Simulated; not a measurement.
## Single-point calculation, with input and output: LuTl3

LuTl3 (4 atoms in the cell), computed with DFT, PBEsol, plane waves, PAW, spin-orbit coupling.

The structure was built on a prototype by a generator; it need not be a known phase. Figures and captions count atoms from 1; the log counts them from 0 in places.

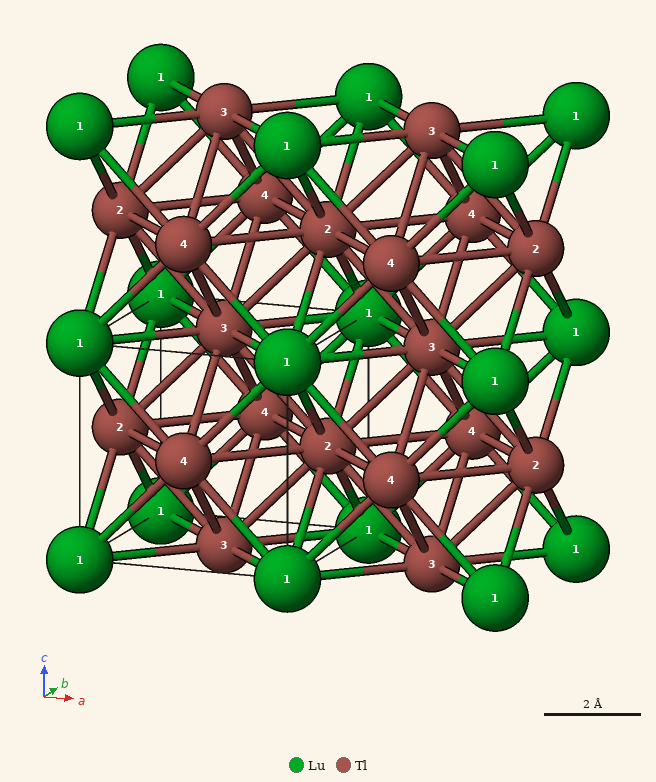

The structure as given in the input (ball-and-stick view of the cell of the calculation, repeated 2 × 1 × 2, seen slightly off an axis; atoms are numbered from 1 in the order of the input). Near neighbours in the crystal (not all of them lie inside the picture): Lu has 12 Tl at 3.29 Å; Tl has 4 Lu at 3.29 Å and 8 Tl at 3.29 Å.

**The input**
```yaml
crystal:
  lattice:
    - [4.6529976432, 0.0, 0.0]
    - [0.0, 4.6529976432, 0.0]
    - [0.0, 0.0, 4.6529976432]
  atoms:
    - { symbol: Lu, position: [0.0, 0.0, 0.0] }
    - { symbol: Tl, position: [0.0, 0.5, 0.5] }
    - { symbol: Tl, position: [0.5, 0.5, 0.0] }
    - { symbol: Tl, position: [0.5, 0.0, 0.5] }
basis:
  ecutwfc: 420
  ecutrho_ratio: 4
kpoints:
  mp_grid: { grid: [6, 6, 6], shift: [0.5, 0.5, 0.5] }
hamiltonian:
  xc: pbesol
scf:
  occupations: { method: gaussian, width: 0.005 }
output:
  forces: true
  stress: true
magnetization:
  noncollinear: true
  spin_orbit: true
```

Launched with:
```bash
dft run input.yaml --threads 8 --pin off --max-ram 15360MiB --backend cpu --events-out ev --progress --plain --runs-dir out
```

**Output**
```
Engine: dft, aarch64-unknown-linux-gnu
Pseudopotentials: kind: paw_fr
Pseudopotential: Lu, paw_fr, valence charge 25, recommended cutoff 420 eV (normal), Lu.paw#standard-fr
Pseudopotential: Tl, paw_fr, valence charge 13, recommended cutoff 420 eV (normal), Tl.paw#standard-fr
Functional definition: PBEsol
  exchange = pbesol_x
  correlation = pbesol_c
non-collinear run that drives no moment, with spin-orbit: no starting moment large enough to seed its density (crystal.atoms[].spin), no starting occupations that ask for one, no magnetisation constraint and no magnetic field, so the semilocal B_xc is pinned to zero
Crystal: 4 atoms, lattice volume = 100.739 Å³
Basis set: ecut = 420 eV, 1935 PW (Γ), exchange–correlation on 64×64×64 points (8 copies of the dense FFT grid, shifted against one another)
Bands: 78, of which v1, the nominal top of the filled ones, is band 64 counted from 1 (63 counted from 0)
Symmetry: 48 space group operations + 48 with time reversal
Magnetic group: BNS 221.93 (UNI 1595), of the structure as read, at distance tolerance 4.7e-5 Å
k-points: 10 of 216
Projection manifold: j_resolved (fully-relativistic pseudo-atomic orbitals)
Non-local potential: Lu, projectors of the file, l = 0: 3, l = 1: 4, l = 2: 4, l = 3: 6
Non-local potential: Tl, projectors of the file, l = 0: 2, l = 1: 4, l = 2: 4, l = 3: 2
PAW form: soft (Blöchl's): semilocal exchange-correlation on the pseudo side does not see the compensation charge
PAW frozen core: Lu, regenerated for the run's functional, and the local potential with it (the file was generated under x = pbe(κ = 0.804, μ = 0.2195149727645171), c = pbe(β = 0.06672455060314922))
PAW frozen core: Tl, regenerated for the run's functional, and the local potential with it (the file was generated under x = pbe(κ = 0.804, μ = 0.2195149727645171), c = pbe(β = 0.06672455060314922))
PAW one-centre angular grid: Lu, 590 points (default); XC on 64 Gauss nodes
PAW one-centre angular grid: Tl, 590 points (default); XC on 64 Gauss nodes
Initial density: superposition of atomic densities (chi_scale 0.1, normalization cell, long waves kept (reshape's long-wave potential 0.00 eV rms))
Initial wavefunctions: pseudopotential atomic-orbital guess
Functional: x = pbesol(κ = 0.804, μ = 0.12345679012345678), c = pbesol(β = 0.046)
SCF iter   1: F=—  HF=-48621.894961 eV  |F-HF|=—  |Δ(HF+E_count)|=         —  Δρ=3.60e-2  dr2=2.45e0  dr2_m=0.00e0 (ungated)  ethr=3.10e-3  |M|=0.00e0 ∫|m|=0.00e0 μB  |m|>n=0.0e0 m-floor=0.0e0 τ_xc=0.0e0  β_m=0.30  ⟨swp⟩=5.9  Hψ=1876  notcnv=0  defer=16
preconditioner: auto → Resta (q_TF=auto, 2.530 Å⁻¹)  ε∞=6.9  [insulator: Δε(μ)=0.056 eV  Ē_g=11.796 eV  σ=0.005 eV  W_gap=0.67  n_scr=26 (ndim 8)  ℏωp=28.7 eV  f_vac=0.000  D(μ)=22.85/eV (n_scr^D=460)  ε∞_Penn≈6.9]
spin=Noncollinear: Resta preconditioning applied to the charge; magnetization (m_x, m_y, m_z) channels mix plain (no charge-response kernel on spin).
SCF iter   2: F=—  HF=-48621.394513 eV  |F-HF|=—  |Δ(HF+E_count)|=   5.00e-1  Δρ=2.19e-2  dr2=8.84e-1  dr2_m=0.00e0 (ungated)  ethr=3.10e-3  |M|=0.00e0 ∫|m|=0.00e0 μB  |m|>n=0.0e0 m-floor=0.0e0 τ_xc=0.0e0  β_m=0.49  ⟨swp⟩=3.4  Hψ=775  notcnv=0  defer=86
SCF iter   3: F=—  HF=-48621.165813 eV  |F-HF|=—  |Δ(HF+E_count)|=   2.29e-1  Δρ=8.48e-3  dr2=6.96e-2  dr2_m=0.00e0 (ungated)  ethr=1.38e-3  |M|=0.00e0 ∫|m|=0.00e0 μB  |m|>n=0.0e0 m-floor=0.0e0 τ_xc=0.0e0  β_m=0.43  ⟨swp⟩=2.2  Hψ=737  notcnv=0  defer=86
SCF iter   4: F=—  HF=-48621.137036 eV  |F-HF|=—  |Δ(HF+E_count)|=   2.88e-2  Δρ=4.72e-3  dr2=1.82e-2  dr2_m=0.00e0 (ungated)  ethr=1.09e-4  |M|=0.00e0 ∫|m|=0.00e0 μB  |m|>n=0.0e0 m-floor=0.0e0 τ_xc=0.0e0  β_m=0.70  ⟨swp⟩=4.0  Hψ=875  notcnv=0  defer=86
SCF iter   5: F=—  HF=-48621.137681 eV  |F-HF|=—  |Δ(HF+E_count)|=   6.45e-4  Δρ=9.46e-4  dr2=1.63e-3  dr2_m=0.00e0 (ungated)  ethr=2.85e-5  |M|=0.00e0 ∫|m|=0.00e0 μB  |m|>n=0.0e0 m-floor=0.0e0 τ_xc=0.0e0  β_m=0.79  ⟨swp⟩=3.0  Hψ=850  notcnv=0  defer=86
SCF iter   6: F=—  HF=-48621.137128 eV  |F-HF|=—  |Δ(HF+E_count)|=   5.53e-4  Δρ=2.09e-4  dr2=6.55e-5  dr2_m=0.00e0 (ungated)  ethr=2.54e-6  |M|=0.00e0 ∫|m|=0.00e0 μB  |m|>n=0.0e0 m-floor=0.0e0 τ_xc=0.0e0  β_m=0.89  ⟨swp⟩=3.6  Hψ=760  notcnv=0  defer=86
SCF iter   7: F=—  HF=-48621.137289 eV  |F-HF|=—  |Δ(HF+E_count)|=   1.60e-4  Δρ=9.16e-5  dr2=1.33e-5  dr2_m=0.00e0 (ungated)  ethr=1.02e-7  |M|=0.00e0 ∫|m|=0.00e0 μB  |m|>n=0.0e0 m-floor=0.0e0 τ_xc=0.0e0  β_m=0.95  ⟨swp⟩=2.9  Hψ=711  notcnv=0  defer=86
SCF iter   8: F=—  HF=-48621.137283 eV  |F-HF|=—  |Δ(HF+E_count)|=   5.10e-6  Δρ=1.80e-5  dr2=5.94e-7  dr2_m=0.00e0 (ungated)  ethr=2.08e-8  |M|=0.00e0 ∫|m|=0.00e0 μB  |m|>n=0.0e0 m-floor=0.0e0 τ_xc=0.0e0  β_m=0.97  ⟨swp⟩=2.3  Hψ=671  notcnv=0  defer=86
SCF iter   9: F=-48621.137283 eV  HF=-48621.137283 eV  |F-HF|=2.95e-8  |Δ(HF+E_count)|=   1.72e-7  Δρ=5.50e-6  dr2=3.57e-8  dr2_m=0.00e0 (ungated)  ethr=1.56e-10  |M|=0.00e0 ∫|m|=0.00e0 μB  |m|>n=0.0e0 m-floor=0.0e0 τ_xc=0.0e0  ⟨swp⟩=6.1  Hψ=2031  notcnv=0
SCF 1 converged in 9 iterations: F = -48621.137283 eV  dr2 = 3.57e-8
  greatest PAW one-centre occupation: 0.998 electrons in one spin orbital (limit 2), on the Lu atom at site 0 (counted from 0), in its partial waves of l = 0
SCF converged after 9 iterations
Magnetization: |M| = 0.0000 μB,  M = (+0.0000, +0.0000, +0.0000) μB
Absolute magnetization: 0.0000 μB (∫|m|)
  site 0: m = (+0.0000, +0.0000, +0.0000) μB, |m| = 0.0000 μB  (R = 1.36 Å)
  site 1: m = (+0.0000, +0.0000, +0.0000) μB, |m| = 0.0000 μB  (R = 1.36 Å)
  site 2: m = (+0.0000, +0.0000, +0.0000) μB, |m| = 0.0000 μB  (R = 1.36 Å)
  site 3: m = (+0.0000, +0.0000, +0.0000) μB, |m| = 0.0000 μB  (R = 1.36 Å)
Free energy (F): -48621.137283 eV
Harris-Foulkes:  -48621.137283 eV  (|F-HF|=2.95e-8)
Internal energy: -48621.136998 eV  (E = F + TS)
E sigma→0 (E₀):  -48621.137140 eV
Entropy (-TS):   -0.000286 eV (-0.071 meV/atom)
Fermi energy:    13.137193 eV
--- Per-component energies (eV) ---
  E_band       = 94.633168
  E_kinetic    = 1425.680331
  E_local      = -9503.928260  (includes V_loc(G=0)·N_el)
  E_nonlocal   = 1535.407856
  E_hartree    = 3900.233652
  E_xc         = -902.856798
  E_vxc        = -685.747388  (∫ρ·V_xc dr)
  E_paw        = -37435.559440  (= ΣΔE_a)
  E_vpaw       = -477.249409  (= ΣTr[D̂ρ^β])
  E_aug_tail   = 0.000120  (compensation charges beyond the density's cutoff)
  E_ewald      = -7641.463034
  E_core_change = 1.348575  (= ΣΔE_core)
  E_smearing   = -0.000286  (= −TS)
  E_closure    = -0.000000  (closes the sum)
  Σ components = -48621.137283   (vs F -48621.137283, Δ=0.00e0)
--- Forces (eV/Å), atoms counted from 1 ---
  atom   1  Lu    -0.00000000    -0.00000000     0.00000000
  atom   2  Tl     0.00000000    -0.00000000    -0.00000000
  atom   3  Tl    -0.00000000    -0.00000000    -0.00000000
  atom   4  Tl     0.00000000    -0.00000000     0.00000000
  max |Σ_I F_I| component: 4.50e-29 eV/Å
--- Stress (GPa, compression-positive) ---
       -1.253155      -0.000000       0.000000
        0.000000      -1.253155       0.000000
        0.000000       0.000000      -1.253155
  P = ⅓ Tr σ = -1.2532 GPa (-12.532 kbar)
```

**Results in brief**

- outcome: converged
- space group (tolerance 0.01 Å): Pm-3m (221)
- electrons treated: 64
- free energy: −48621.1373 eV
- Fermi energy: 13.137 eV
- net moment of the cell: 0.00 μB
- integrated absolute moment: 0.00 μB
- pressure: −1.25 GPa
- largest force (length of the vector): under 0.001 eV/Å
- hardware: 8 threads of Arm Neoverse V1, 24 GiB of memory available, shared host
- wall time: 2.8 s (CPU time 17 s)
- peak memory: 1.2 GiB

**Notes**

Settings chosen away from the usual ones: scf.occupations.method = "gaussian", scf.occupations.width = 0.005, kpoints.mp_grid.shift = [0.5, 0.5, 0.5].
